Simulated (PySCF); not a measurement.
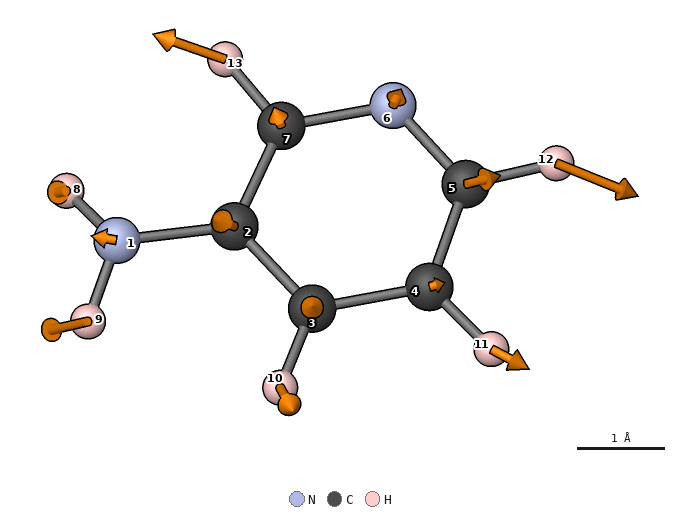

A relaxation of C₅H₆N₂. The starting structure is drawn; orange arrows show the displacements, magnified 30 times. The two geometries are superimposed by the best rigid fit.

Style: ball-and-stick. Shown at a tilt.

The start comes from GFN2-xTB.

These are results of PBE0-D3(BJ)/def2-SVP geometry optimisation, gas phase (PySCF), not measurements. 

Atoms of which element are displaced furthest, and by how much?

Answer. Hydrogen: up to 0.036 Å, against 0.019 Å for carbon.

Describe the change and its energy.

Answer. The largest moves after the best rigid fit, 0.036 Å, are those of H9 and H12. By element the largest moves are H 0.036 Å, C 0.019 Å, N 0.010 Å. Some distances before and after: C5–H12 1.081 → 1.095 Å, C3–H10 1.082 → 1.094 Å, C2–C7 1.400 → 1.410 Å, C5–N6 1.323 → 1.331 Å. Over 5 geometry steps the energy falls by 0.69 kcal/mol. The largest force component goes from 0.55 to 0.015 eV/Å.

Time and hardware: the PBE0-D3(BJ)/def2-SVP geometry optimisation behind this (13 atoms in its input) took 32 s of wall time on one thread (processor not recorded).
